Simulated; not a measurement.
System: atomic livermorium (Lv), configuration [Rn] 5f14 6d10 7s2 7p4. Level of theory: scalar-relativistic Kohn-Sham, r2SCAN, spin-unpolarised, spherical densities, finite nucleus. Computed with the in-house radial solver.

```
Z 116
configuration [Rn] 5f14 6d10 7s2 7p4
relativity scalar-relativistic
functional r2scan,r2scan
spin unpolarised
nucleus finite rms 6.1226 fm
c 137.035999084
```

Wanted: the electron density ρ(r) on a logarithmic scale.

The density falls from 1.6×10⁷ electrons/bohr³ at the inner end (r = 0.00043 bohr) to 0.001 at r = 4.90 bohr, a common measure of the size of an atom or ion. The highest occupied orbital, 7p (⟨r⟩ = 3.03 bohr, −5.36 eV), is also the most diffuse and sets the fall-off far out: over the last part drawn ln ρ falls by 1.5 per bohr, against 2√(−2ε) = 1.3 for the pure exponential. The steps in the slope mark the shells; the radial density has its minima at 0.011, 0.052, 0.15 and 0.38 bohr.

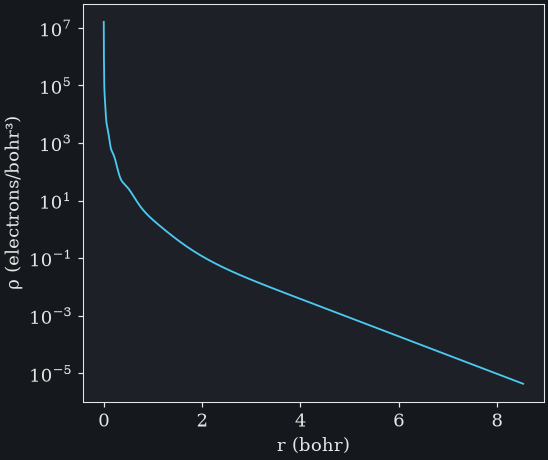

Timing: the run behind this took 0.17 s (wall time) on one thread (processor not recorded).
